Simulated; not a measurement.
**LuSe: density-of-states calculation**

- system: LuSe (2 atoms in the cell)
- method: DFT PBE, scalar-relativistic, plane waves, PAW, no spin polarisation

It belongs to a series of runs on one base structure; here: no spin, no U: the state that is screened. Figures and captions count atoms from 1; the log counts them from 0 in places.

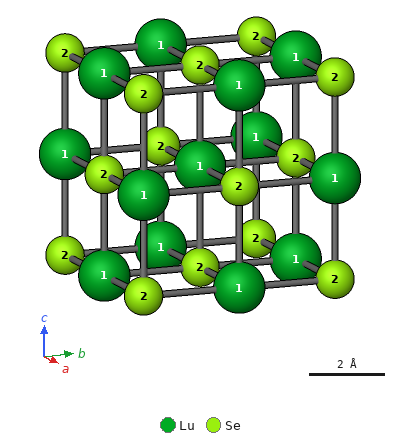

Fig. 1: The structure (ball-and-stick view of the cell 4 times as large as that of the calculation, set on its symmetry axes, seen slightly off an axis; atoms are numbered from 1 in the order of the input). Near neighbours in the crystal (not all of them lie inside the picture): Lu has 6 Se at 2.79 Å; Se has 6 Lu at 2.79 Å.

## The input
```yaml
crystal:
  lattice:
    - [0.0, 2.7880013778, 2.7880013778]
    - [2.7880013778, 0.0, 2.7880013778]
    - [2.7880013778, 2.7880013778, 0.0]
  atoms:
    - { symbol: Lu, position: [0.5, 0.5, 0.5] }
    - { symbol: Se, position: [0.0, 0.0, 0.0] }
basis:
  ecutwfc: 420
  ecutrho_ratio: 4
kpoints:
  mp_grid: { grid: [4, 4, 4] }
hamiltonian:
  xc: pbe
scf:
  occupations: { method: gaussian, width: 0.05 }
  n_extra_bands: 19
output:
  forces: true
  stress: true
  eigenvalues: true
  populations: true
  hubbard: { sites: [{ species: Lu, l: f }] }
  dos: { projected: true, de: 0.02 }
  write_density: true
  write_potential: true
  elf: true
  volumetric_format: npy
```

Hardware: 4 threads of Arm Neoverse V1, 24 GiB of memory available, shared host.

Run as:
```bash
dft run input.yaml --threads 4 --pin off --max-ram 6144MiB --backend cpu --events-out ev --progress --plain --runs-dir out
```

## Log
```
Lu: projections on atomic orbitals take those of the free atom [Kr 4d10] 4f14 5s2 5p6 5d1 6s2, of charge +0.00 (hamiltonian.pseudopotentials.projection_atoms); the dataset's partial waves leave at most 5.1e-5 of an orbital's norm unspanned inside its sphere
scf.n_extra_bands = 19 over 21 filled bands (N_el = 41.0): the run solves 40 bands
Engine: dft, aarch64-unknown-linux-gnu
Pseudopotentials: kind: paw
Pseudopotential: Lu, paw, valence charge 25, recommended cutoff 420 eV (normal), Lu.paw
Pseudopotential: Se, paw, valence charge 16, recommended cutoff 420 eV (normal), Se.paw
Functional definition: PBE
  parameter kappa = 0.804
  parameter beta = 0.06672455060314922
  exchange = pbe_x(kappa = kappa, mu = beta*pi^2/3)
  correlation = pbe_c(beta = beta)
Crystal: 2 atoms, lattice volume = 43.342 Å³
Basis set: ecut = 420 eV, 869 PW (Γ), exchange–correlation on 54×54×54 points (8 copies of the dense FFT grid, shifted against one another)
Bands: 40, of which v1, the nominal top of the filled ones, is band 21 counted from 1 (20 counted from 0)
Symmetry: 48 space group operations
Space group: Fm-3m (ITA 225), of the structure as read, at distance tolerance 3.5e-5 Å
k-points: 8 of 64
Non-local potential: Lu, projectors of the file, l = 0: 3, l = 1: 2, l = 2: 2, l = 3: 3
Non-local potential: Se, projectors of the file, l = 0: 2, l = 1: 2, l = 2: 3, l = 3: 1
PAW form: soft (Blöchl's): semilocal exchange-correlation on the pseudo side does not see the compensation charge
PAW one-centre angular grid: Lu, 590 points (default); XC on 64 Gauss nodes
PAW one-centre angular grid: Se, 590 points (default); XC on 64 Gauss nodes
Initial density: superposition of atomic densities (neutral atoms: chi_scale 0, normalization atom), corrected by the library's trained network
Initial wavefunctions: pseudopotential atomic-orbital guess
Functional: x = pbe(κ = 0.804, μ = 0.2195149727645171), c = pbe(β = 0.06672455060314922)
SCF iter   1: F=—  HF=-20204.565520 eV  |F-HF|=—  |Δ(HF+E_count)|=         —  Δρ=7.93e-4  dr2=1.73e-4  ethr=1.77e-3  ⟨swp⟩=6.8  Hψ=1736  notcnv=0  defer=46
preconditioner: auto → none  [insulator: Δε(μ)=0.237 eV  Ē_g=23.131 eV  σ=0.050 eV  W_gap=0.96  n_scr=14 (ndim 8)  ℏωp=30.4 eV  f_vac=0.000  D(μ)=1.89/eV (n_scr^D=14)  ε∞_Penn≈2.7]
SCF iter   2: F=—  HF=-20204.563565 eV  |F-HF|=—  |Δ(HF+E_count)|=   1.95e-3  Δρ=4.51e-4  dr2=5.27e-5  ethr=4.22e-7  ⟨swp⟩=4.0  Hψ=785  notcnv=0  defer=67
SCF iter   3: F=—  HF=-20204.563553 eV  |F-HF|=—  |Δ(HF+E_count)|=   1.23e-5  Δρ=3.55e-4  dr2=2.66e-5  ethr=1.28e-7  ⟨swp⟩=2.9  Hψ=432  notcnv=0  defer=67
SCF iter   4: F=—  HF=-20204.563555 eV  |F-HF|=—  |Δ(HF+E_count)|=   2.55e-6  Δρ=1.11e-4  dr2=4.24e-6  ethr=6.48e-8  ⟨swp⟩=2.4  Hψ=401  notcnv=0  defer=67
SCF iter   5: F=—  HF=-20204.563557 eV  |F-HF|=—  |Δ(HF+E_count)|=   1.67e-6  Δρ=3.19e-5  dr2=2.30e-7  ethr=1.03e-8  ⟨swp⟩=2.1  Hψ=361  notcnv=0  defer=67
SCF iter   6: F=—  HF=-20204.563557 eV  |F-HF|=—  |Δ(HF+E_count)|=   6.16e-8  Δρ=1.54e-5  dr2=1.80e-8  ethr=2.44e-10  ⟨swp⟩=17.8  Hψ=3166  notcnv=0
SCF iter   7: F=-20204.563557 eV  HF=-20204.563557 eV  |F-HF|=1.71e-10  |Δ(HF+E_count)|=   2.05e-8  Δρ=1.31e-6  dr2=1.94e-10  ethr=4.38e-11  ⟨swp⟩=8.9  Hψ=1492  notcnv=0
SCF 1 converged in 7 iterations: F = -20204.563557 eV  dr2 = 1.94e-10
  greatest PAW one-centre occupation: 1.000 electrons in one spin orbital (limit 2), on the Se atom at site 1 (counted from 0), in its partial waves of l = 2
```

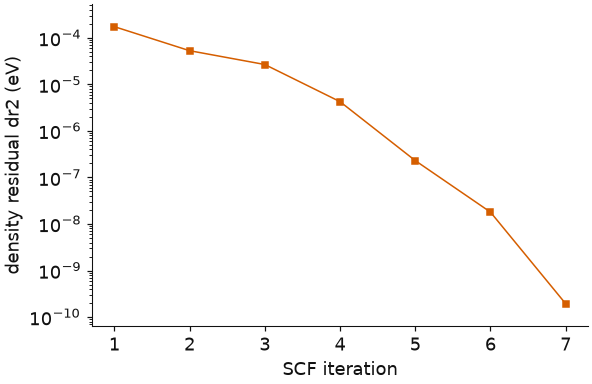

Fig. 2: Convergence of the self-consistent field: density residual dr2 against the SCF iteration. The residual falls at every step.

```
SCF converged after 7 iterations
Free energy (F): -20204.563557 eV
Harris-Foulkes:  -20204.563557 eV  (|F-HF|=1.71e-10)
Internal energy: -20204.561195 eV  (E = F + TS)
E sigma→0 (E₀):  -20204.562376 eV
Entropy (-TS):   -0.002362 eV (-1.181 meV/atom)
Fermi energy:    15.853650 eV
--- Per-component energies (eV) ---
  E_band       = -260.053783
  E_kinetic    = 542.572967
  E_local      = -8556.037861  (includes V_loc(G=0)·N_el)
  E_nonlocal   = -20.391520
  E_hartree    = 3780.879937
  E_xc         = -325.368758
  E_vxc        = -360.592827  (∫ρ·V_xc dr)
  E_paw        = -9284.990424  (= ΣΔE_a)
  E_vpaw       = 572.636106  (= ΣTr[D̂ρ^β])
  E_aug_tail   = -0.000550  (compensation charges beyond the density's cutoff)
  E_ewald      = -6341.224985
  E_smearing   = -0.002362  (= −TS)
  E_closure    = 0.000000  (closes the sum)
  Σ components = -20204.563557   (vs F -20204.563557, Δ=0.00e0)
--- Forces (eV/Å), atoms counted from 1 ---
  atom   1  Lu     0.00000000     0.00000000    -0.00000000
  atom   2  Se    -0.00000000    -0.00000000     0.00000000
  max |Σ_I F_I| component: 7.69e-29 eV/Å
--- Stress (GPa, compression-positive) ---
        3.109158       0.000000      -0.000000
       -0.000000       3.109158      -0.000000
        0.000000      -0.000000       3.109158
  P = ⅓ Tr σ = 3.1092 GPa (31.092 kbar)
--- Band table (eV; the first three rows and the last of 8) ---
  k-point 0: bands = ["-41.1267", "-33.1092", "-33.1092", "-33.0960", "-33.0960", "-33.0960", "-11.8107", "-11.8107", "-11.8107", "0.3517", "9.9595", "9.9595", "9.9595", "10.0921", "10.1338", "10.1338", "10.1338", "13.2731", "13.2731", "13.2731", "16.0300", "16.0300", "16.0300", "16.5437", "16.9364", "16.9364", "22.7627", "29.4725", "29.4725", "29.4725", "29.9924", "29.9924", "29.9924", "34.0734", "34.0734", "36.0066", "40.3881", "40.3881", "40.3881", "41.4032"]
  k-point 1: bands = ["-41.1242", "-33.1092", "-33.1092", "-33.0960", "-33.0959", "-33.0959", "-11.9083", "-11.8174", "-11.8174", "0.9350", "9.7142", "10.0060", "10.0060", "10.1036", "10.1139", "10.1139", "10.1347", "10.6608", "11.9191", "11.9191", "16.3826", "17.1313", "17.1313", "19.4134", "19.4134", "19.6896", "23.8585", "25.7253", "25.7253", "26.1231", "29.7902", "29.7902", "32.3299", "35.6687", "35.6687", "35.7294", "36.2752", "36.2752", "41.2477", "41.7319"]
  k-point 2: bands = ["-41.1217", "-33.1093", "-33.1093", "-33.0959", "-33.0958", "-33.0958", "-12.0025", "-11.8240", "-11.8240", "1.6416", "8.4654", "10.0911", "10.0911", "10.0972", "10.1107", "10.1107", "10.1355", "10.1356", "11.0526", "11.0526", "17.8503", "18.8462", "18.9586", "18.9586", "21.8093", "21.8093", "23.0497", "23.0497", "24.9093", "27.4808", "27.4808", "29.9410", "29.9530", "35.0171", "35.0171", "35.2515", "37.4284", "37.7861", "37.7861", "41.9882"]
  k-point 7: bands = ["-41.1203", "-33.1091", "-33.1086", "-33.0958", "-33.0958", "-33.0955", "-11.9149", "-11.9149", "-11.8774", "1.4610", "9.9125", "10.0266", "10.0266", "10.1037", "10.1037", "10.1174", "10.1318", "10.6795", "10.6795", "10.7179", "17.2440", "17.2440", "17.9582", "19.7760", "20.0358", "23.4698", "23.6964", "24.6202", "24.6202", "28.4160", "28.7947", "28.7947", "33.2977", "33.9012", "35.6816", "35.6816", "36.6986", "36.6986", "37.7760", "38.5054"]
--- Löwdin populations: 2 sites ---
  site symbol       q [e]
     0     Lu     24.8218
     1     Se     16.1100
  spilling = 0.001663 (of n_electrons = 41.000000)
--- Occupation matrices: 1 shell (Löwdin-built; ε = 2.00e-2, provisional) ---
  Lu0 f_4F: site group Oh (m-3m)
  Lu0 f_4F -      Tr n = 6.9960  λ = 0.999 0.999 0.999 1.000 1.000 1.000 1.000  [7× z3 0.14 (T1u 0.43) T1u(0.43)]
  Tr n, λ and their labels are of the run-group-symmetrised matrices; stabiliser: 96 of 96 elements of G0×{1,Θ} (closed), max defect 5.6e-15 at τ = 4.2e-3
```

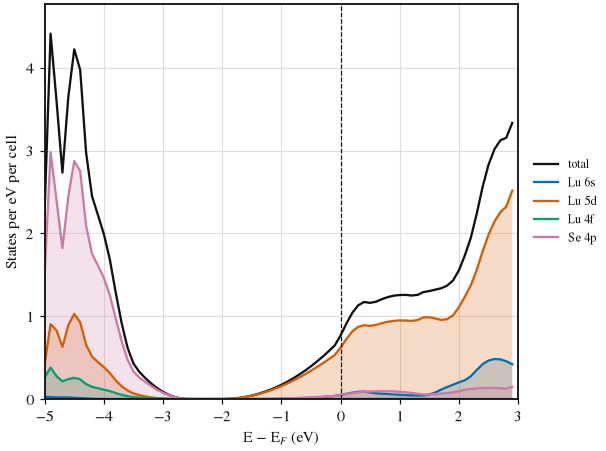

Fig. 3: Density of states (projected on Löwdin-orthogonalised atomic shells), with energies from the Fermi level. There are states at the Fermi level: a metal at this level of theory.

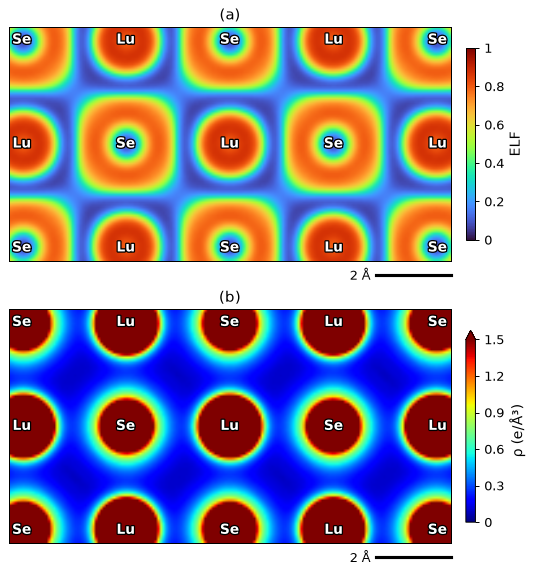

Fig. 4: (a) ELF; (b) valence electron density on the (001) plane of the conventional cell. The section cuts through Lu and Se sites. Lu–Se (2.79 Å): the density is about 0.28 e/Å³ at the midpoint; the ELF is about 0.25 at the midpoint; a polar contact without a shared pair, in a metal. Away from the nuclei the density in this plane falls to 0.09 e/Å³ at its lowest. The strong features right at Lu lie inside the PAW spheres (semicore, d or f shells) and say nothing about bonding. The fields are those of the smooth PAW valence density.

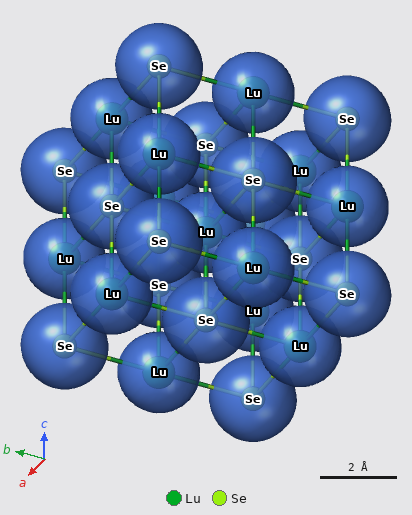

Fig. 5: Isosurface of the valence charge density (pseudo) at 0.4 e/Å³ (blue), seen at an oblique angle. Sticks mark near contacts. The outline is the cell set on symmetry axes. At this value the density breaks into separate islands; it holds about 85 % of the electrons treated as valence. It is pinched off along the Lu–Se (2.79 Å) contacts. On the grid the lowest density along these lines, outside the cores, is 0.27 e/Å³ (Lu–Se, 2.79 Å).

## Results in brief

- outcome: converged
- space group (tolerance 0.01 Å): Fm-3m (225)
- electrons treated: 41
- free energy: −20204.5636 eV
- Fermi energy: 15.854 eV
- gap on the k-point mesh: none (metallic)
- pressure: 3.11 GPa
- largest force (length of the vector): under 0.001 eV/Å
- wall time: 0.79 s (CPU time 2 s)
- peak memory: 0.33 GiB

## Notes

The k-point mesh is coarse for a cell of this size, so the results may not be converged.
